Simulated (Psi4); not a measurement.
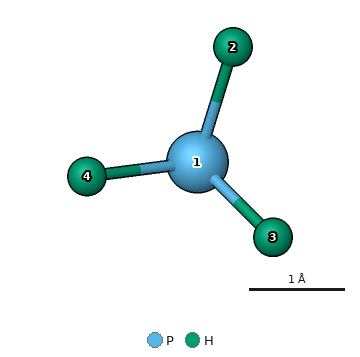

Figure 1. The structure (ball-and-stick view, seen at an oblique angle; atoms are numbered from 1 in the order of the input).

**Field calculation of PH3**

- system: PH3, SMILES P
- method: MP2/6-31+G**, UHF, DKH3, in an applied electric field (Psi4 1.11)

The geometry comes from this level: PBE0-D4/def2-TZVP.

Input (job.inp):
```
memory 1600 mb

molecule system {
  0 1
  P      0.346000    -0.326500    -0.332800
  H      0.630900    -0.034000     1.027000
  H     -1.005500    -0.663000    -0.057200
  H      0.028700     1.023500    -0.636900
  symmetry c1
  no_reorient
  no_com
}

set reference uhf
set scf_type cd
set freeze_core true
set mp2_type conv
set perturb_h true
set perturb_with dipole
set perturb_dipole [0.0, 0.0, 0.02]
set cholesky_tolerance 1e-06
set relativistic dkh
set dkh_order 3

energy_value, wavefunction = energy('mp2/6-31+G**', return_wfn=True)
```

Run as:
```bash
psi4 job.inp job.out -n 1
```

Log:
```
Psi4 1.11 release

Relativistic analytic gradients are not implemented yet, re-routing to finite differences.

   => Loading Basis Set <=

    Name: 6-31+G**
    Role: ORBITAL
    Keyword: BASIS

         ---------------------------------------------------------
                                   SCF
                              UHF Reference
                        1 Threads,   1525 MiB Core
         ---------------------------------------------------------

  ==> Geometry <==

    Molecular point group: c1
    Full point group: C1

    Geometry (in Angstrom), charge = 0, multiplicity = 1:

       Center              X                  Y                   Z               Mass
    ------------   -----------------  -----------------  -----------------  -----------------
         P            0.346000000000    -0.326500000000    -0.332800000000    30.973761998420
         H            0.630900000000    -0.034000000000     1.027000000000     1.007825032230
         H           -1.005500000000    -0.663000000000    -0.057200000000     1.007825032230
         H            0.028700000000     1.023500000000    -0.636900000000     1.007825032230

  Running in c1 symmetry.

  Rotational constants: A =      3.93621  B =      1.32792  C =      1.32786 [cm^-1]
  Rotational constants: A = 118004.67281  B =  39810.05708  C =  39808.27908 [MHz]
  Nuclear repulsion =   17.366533381819110

  Charge       = 0
  Multiplicity = 1
  Electrons    = 18
  Nalpha       = 9
  Nbeta        = 9

  ==> Algorithm <==

  SCF Algorithm Type is CD.
  DIIS enabled.
  MOM disabled.
  Fractional occupation disabled.
  Guess Type is SAD.
  Energy threshold   = 1.00e-08
  Density threshold  = 1.00e-08
  Integral threshold = 1.00e-12

  ==> Primary Basis <==

  Basis Set: 6-31+G**
    Blend: 6-31+G**
    Number of shells: 19
    Number of basis functions: 38
    Number of Cartesian functions: 38
    Spherical Harmonics?: false
    Max angular momentum: 2

   => Loading Basis Set <=

    Name: (6-31+G** AUX)
    Role: DECON
    Keyword: BASIS_RELATIVISTIC

  ==> Integral Setup <==

  ==> CDJK: Cholesky-decomposed J/K Matrices <==

    J tasked:                     Yes
    K tasked:                     Yes
    wK tasked:                     No
    Integrals threads:              1
    Memory [MiB]:                1144
    Algorithm:                   Core
    Integral Cache:              NONE
    Schwarz Cutoff:             1E-12
    Cholesky tolerance:      1.00E-06
    No. Cholesky vectors:         269

  Perturbing V by 0.020000 mu(z).
    Computing 3-order Douglas-Kroll-Hess integrals.
    Adding Douglas-Kroll-Hess corrections to the potential integrals.
  Minimum eigenvalue in the overlap matrix is 1.0347414491E-02.
  Reciprocal condition number of the overlap matrix is 1.9118126813E-03.
    Using symmetric orthogonalization.

  ==> Pre-Iterations <==

  SCF Guess: Superposition of Atomic Densities via on-the-fly atomic UHF (no occupation information).

   -------------------------
    Irrep   Nso     Nmo
   -------------------------
     A         38      38
   -------------------------
    Total      38      38
   -------------------------

  ==> Iterations <==

                        Total Energy        Delta E     RMS |[F,P]|

   @UHF iter SAD:  -342.76101809532901   -3.42761e+02   0.00000e+00
   @UHF iter   1:  -343.14281916971788   -3.81801e-01   4.08748e-03 ADIIS/DIIS
   @UHF iter   2:  -343.16823447725858   -2.54153e-02   1.27023e-03 ADIIS/DIIS
   @UHF iter   3:  -343.17030871069255   -2.07423e-03   3.68877e-04 ADIIS/DIIS
   @UHF iter   4:  -343.17063290932782   -3.24199e-04   4.70083e-05 DIIS
   @UHF iter   5:  -343.17063735167920   -4.44235e-06   8.06758e-06 DIIS
   @UHF iter   6:  -343.17063751509187   -1.63413e-07   2.01637e-06 DIIS
   @UHF iter   7:  -343.17063752867318   -1.35813e-08   3.19030e-07 DIIS
   @UHF iter   8:  -343.17063752902476   -3.51577e-10   5.39455e-08 DIIS
   @UHF iter   9:  -343.17063752903596   -1.11982e-11   9.75840e-09 DIIS
  Energy and wave function converged.

  ==> Post-Iterations <==

   @Spin Contamination Metric:   3.197442311E-14
   @S^2 Expected:                0.000000000E+00
   @S^2 Observed:                3.197442311E-14
   @S   Expected:                0.000000000E+00
   @S   Observed:                0.000000000E+00

    Orbital Energies [Eh]
    ---------------------

    Alpha Occupied:

       1A    -80.171358     2A     -7.527364     3A     -5.388451
       4A     -5.388057     5A     -5.386637     6A     -0.856882
       7A     -0.524798     8A     -0.513847     9A     -0.378240

    Alpha Virtual:

      10A      0.029198    11A      0.104404    12A      0.110096
      13A      0.160429    14A      0.179638    15A      0.182477
      16A      0.360424    17A      0.564051    18A      0.573457
      19A      0.578271    20A      0.635363    21A      0.878926
      22A      0.879530    23A      0.894604    24A      0.902112
      25A      0.907826    26A      1.264262    27A      1.445476
      28A      1.455331    29A      2.261703    30A      2.314438
      31A      2.326070    32A      2.472440    33A      2.482238
      34A      2.542422    35A      2.970157    36A      3.110597
      37A      3.121589    38A      3.945563

    Beta Occupied:

       1A    -80.171358     2A     -7.527364     3A     -5.388451
       4A     -5.388057     5A     -5.386637     6A     -0.856882
       7A     -0.524798     8A     -0.513847     9A     -0.378240

    Beta Virtual:

      10A      0.029198    11A      0.104404    12A      0.110096
      13A      0.160429    14A      0.179638    15A      0.182477
      16A      0.360424    17A      0.564051    18A      0.573457
      19A      0.578271    20A      0.635363    21A      0.878926
      22A      0.879530    23A      0.894604    24A      0.902112
      25A      0.907826    26A      1.264262    27A      1.445476
      28A      1.455331    29A      2.261703    30A      2.314438
      31A      2.326070    32A      2.472440    33A      2.482238
      34A      2.542422    35A      2.970157    36A      3.110597
      37A      3.121589    38A      3.945563

    Final Occupation by Irrep:
              A
    DOCC [     9 ]
    SOCC [     0 ]
    NA   [     9 ]
    NB   [     9 ]

  @UHF Final Energy:  -343.17063752903596

   => Energetics <=

    Nuclear Repulsion Energy =             17.3665333818191101
    One-Electron Energy =                -508.8030769405479532
    Two-Electron Energy =                 148.2659060296928999
    Total Energy =                       -343.1706375290359574

  UHF NO Occupations:
  HONO-2 :    7  A 2.0000000
  HONO-1 :    8  A 2.0000000
  HONO-0 :    9  A 2.0000000
  LUNO+0 :   10  A 0.0000000
  LUNO+1 :   11  A 0.0000000
  LUNO+2 :   12  A 0.0000000
  LUNO+3 :   13  A 0.0000000

Computation Completed

Properties will be evaluated at   0.000000,   0.000000,   0.000000 [a0]

Properties computed using the SCF density matrix

 Multipole Moments:

 ------------------------------------------------------------------------------------
     Multipole            Electronic (a.u.)      Nuclear  (a.u.)        Total (a.u.)
 ------------------------------------------------------------------------------------

 L = 1.  Multiply by 2.5417464519 to convert [e a0] to [Debye]
 Dipole X            :         -9.3423816            9.1540223           -0.1883593
 Dipole Y            :          8.8124867           -8.6379381            0.1745486
 Dipole Z            :          8.5160776           -8.8044230           -0.2883453
 Magnitude           :                                                    0.3861211

 ------------------------------------------------------------------------------------

	total time  =          1 seconds =       0.02 minutes
   => Loading Basis Set <=

    Name: (6-31+G** AUX)
    Role: DECON
    Keyword: BASIS_RELATIVISTIC

 MINTS: Wrapper to libmints.

   Calculation information:
      Number of threads:                 1
      Number of atoms:                   4
      Number of AO shells:              19
      Number of SO shells:              19
      Number of primitives:             44
      Number of atomic orbitals:        38
      Number of basis functions:        38

      Number of irreps:                  1
      Integral cutoff                 1.00e-12
      Number of functions per irrep: [  38 ]

 OEINTS: Overlap, kinetic, potential, dipole, and quadrupole integrals
         stored in file 35.

      Computing two-electron integrals...done
      Computed 242352 non-zero two-electron integrals.
        Stored in file 33.

  Module OCC Options:
  ----------------------------------------------------------------------------
  ACTIVE                        => (empty)
  BASIS_RELATIVISTIC            => (empty)
  BENCH                         => (empty)
  CACHELEVEL                    => (empty)
  CCL_ENERGY                    => (empty)
  CC_MAXITER                    => (empty)
  CC_TYPE                       => (empty)
  CEPA_OS_SCALE                 => (empty)
  CEPA_SOS_SCALE                => (empty)
  CEPA_SS_SCALE                 => (empty)
  CEPA_TYPE                     => (empty)
  CI_TYPE                       => (empty)
  CUBEPROP_BASIS_FUNCTIONS      => (empty)
  CUBEPROP_FILEPATH             => (empty)
  CUBEPROP_ISOCONTOUR_THRESHOLD => (empty)
  CUBEPROP_ORBITALS             => (empty)
  CUBEPROP_TASKS                => (empty)
  CUBIC_BASIS_TOLERANCE         => (empty)
  CUBIC_BLOCK_MAX_POINTS        => (empty)
  CUBIC_GRID_OVERAGE            => (empty)
  CUBIC_GRID_SPACING            => (empty)
  CUTOFF                        => (empty)
  DDX                           => (empty)
  DEBUG                         => (empty)
  DERTYPE                       => (empty)
  DF_BASIS_CC                   => (empty)
  DIE_IF_NOT_CONVERGED          => (empty)
  DIIS_MAX_VECS                 => (empty)
  DIIS_MIN_VECS                 => (empty)
  DKH_ORDER                     => 3               !
  DOCC                          => (empty)
  DO_DIIS                       => (empty)
  DO_LEVEL_SHIFT                => (empty)
  DO_SCS                        => (empty)
  DO_SOS                        => (empty)
  E3_SCALE                      => (empty)
  EA_POLES                      => (empty)
  EKT_EA                        => (empty)
  EKT_IP                        => (empty)
  EP_EA_POLES                   => (empty)
  EP_IP_POLES                   => (empty)
  EP_MAXITER                    => (empty)
  EXTERNAL_POTENTIAL_SYMMETRY   => (empty)
  E_CONVERGENCE                 => 1e-06           !
  FREEZE_CORE                   => TRUE            !
  FREEZE_CORE_POLICY            => (empty)
  FROZEN_DOCC                   => (empty)
  FROZEN_UOCC                   => (empty)
  INTEGRAL_PACKAGE              => (empty)
  IP_POLES                      => (empty)
  LEVEL_SHIFT                   => (empty)
  LITERAL_CFOUR                 => (empty)
  LS_THC_BASIS_TOLERANCE        => (empty)
  LS_THC_DF                     => (empty)
  LS_THC_PRUNING_SCHEME         => (empty)
  LS_THC_RADIAL_POINTS          => (empty)
  LS_THC_SPHERICAL_POINTS       => (empty)
  LS_THC_S_EPSILON              => (empty)
  LS_THC_WEIGHTS_TOLERANCE      => (empty)
  MAT_NUM_COLUMN_PRINT          => (empty)
  MAX_MOGRAD_CONVERGENCE        => (empty)
  MAX_RADIAL_MOMENT             => (empty)
  MBIS_D_CONVERGENCE            => (empty)
  MBIS_MAXITER                  => (empty)
  MBIS_PRUNING_SCHEME           => (empty)
  MBIS_RADIAL_POINTS            => (empty)
  MBIS_SPHERICAL_POINTS         => (empty)
  MOGRAD_DAMPING                => (empty)
  MOLDEN_WITH_VIRTUAL           => (empty)
  MO_MAXITER                    => (empty)
  MO_READ                       => (empty)
  MO_STEP_MAX                   => (empty)
  MO_WRITE                      => (empty)
  MP2_OS_SCALE                  => (empty)
  MP2_SOS_SCALE                 => (empty)
  MP2_SOS_SCALE2                => (empty)
  MP2_SS_SCALE                  => (empty)
  MP2_TYPE                      => CONV            !
  MP_TYPE                       => (empty)
  NAT_ORBS                      => (empty)
  NUM_FROZEN_DOCC               => (empty)
  NUM_FROZEN_UOCC               => (empty)
  NUM_GPUS                      => (empty)
  OCC_ORBS_PRINT                => (empty)
  OEPROP                        => (empty)
  OPT_METHOD                    => (empty)
  ORBITAL_OPTIMIZER_PACKAGE     => (empty)
  ORB_OPT                       => FALSE           !
  ORB_RESP_SOLVER               => (empty)
  ORTH_TYPE                     => (empty)
  OS_SCALE                      => (empty)
  PARENT_SYMMETRY               => (empty)
  PCG_BETA_TYPE                 => (empty)
  PCG_CONVERGENCE               => (empty)
  PCG_MAXITER                   => (empty)
  PCM                           => (empty)
  PE                            => (empty)
  PRINT                         => (empty)
  PRINT_NOONS                   => (empty)
  PROPERTIES                    => (empty)
  PROPERTIES_ORIGIN             => (empty)
  PUREAM                        => (empty)
  QC_MODULE                     => (empty)
  RAS1                          => (empty)
  RAS2                          => (empty)
  RAS3                          => (empty)
  RAS4                          => (empty)
  RELATIVISTIC                  => DKH             !
  RELAXED                       => (empty)
  REMP_A                        => (empty)
  RESTRICTED_DOCC               => (empty)
  RESTRICTED_UOCC               => (empty)
  RMS_MOGRAD_CONVERGENCE        => (empty)
  R_CONVERGENCE                 => (empty)
  SCF_TYPE                      => CD              !
  SCREENING                     => (empty)
  SCS_TYPE                      => (empty)
  SOCC                          => (empty)
  SOS_TYPE                      => (empty)
  SPIN_SCALE_TYPE               => NONE            !
  SS_SCALE                      => (empty)
  SYMMETRIZE                    => (empty)
  TPDM_ABCD_TYPE                => (empty)
  WFN                           => (empty)
  WFN_TYPE                      => OMP2            !
  WRITER_FILE_LABEL             => (empty)
  ZORA_BASIS_TOLERANCE          => (empty)
  ZORA_NR_DEBUG                 => (empty)
  ZORA_PRUNING_SCHEME           => (empty)
  ZORA_RADIAL_POINTS            => (empty)
  ZORA_SPHERICAL_POINTS         => (empty)

 ==============================================================================
 ==============================================================================
 ==============================================================================

                             MP2

 ==============================================================================
 ==============================================================================
 ==============================================================================

	MO spaces per irreps...

	IRREP   FC   AOCC  BOCC  AVIR    BVIR  FV
	==========================================
	   A     5     4     4    29     29     0
	==========================================

	Computing MP2 energy using SCF MOs (Canonical MP2)...
	==============================================================================
	Nuclear Repulsion Energy (a.u.)    :    17.36653338181911
	SCF Energy (a.u.)                  :  -343.17063752903596
	REF Energy (a.u.)                  :  -343.17063752903596
	Alpha-Alpha Contribution (a.u.)    :    -0.00953871948270
	Alpha-Beta Contribution (a.u.)     :    -0.10645181625620
	Beta-Beta Contribution (a.u.)      :    -0.00953871948270
	Scaled_SS Correlation Energy (a.u.):    -0.00635914632180
	Scaled_OS Correlation Energy (a.u.):    -0.12774217950744
	SCS-MP2 Total Energy (a.u.)        :  -343.30473885486515
	SOS-MP2 Total Energy (a.u.)        :  -343.30902489016904
	SCSN-MP2 Total Energy (a.u.)       :  -343.20421382161510
	SCS-MP2-VDW Total Energy (a.u.)    :  -343.31643457332666
	SOS-PI-MP2 Total Energy (a.u.)     :  -343.31967007179463
	MP2 Correlation Energy (a.u.)      :    -0.12552925522160
	MP2 Total Energy (a.u.)            :  -343.29616678425754
	==============================================================================

	total time  =          0 seconds =       0.00 minutes

    Psi4 run time: 0:00:01.05
```

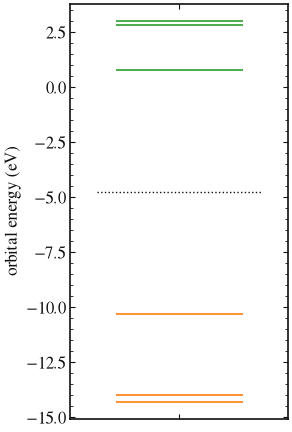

Figure 2. Orbital energies near the frontier (SCF reference); the dotted line parts filled from empty levels, and levels within 0.02 eV of each other stand side by side. Highest filled −10.29 eV, lowest empty 0.79 eV, 11.08 eV apart.

Key numbers:

| quantity | value |
| --- | --- |
| outcome | converged |
| total energy | −343.296167 hartree |
| SCF energy | −343.170638 hartree |
| MP2 energy | −343.296167 hartree |
| correlation energy | −0.125529 hartree |
| basis functions | 38 |
| HOMO of the SCF reference | −10.29 eV |
| LUMO of the SCF reference | 0.79 eV |
| hardware | 1 thread of Intel Xeon @ 3.00GHz (Skylake/Cascade Lake), 64 GiB of memory available, shared host |
| wall time | 2.3 s |
| peak memory | 0.2 GiB |

Settings chosen away from the usual ones: cholesky_tolerance set to 1e-06.
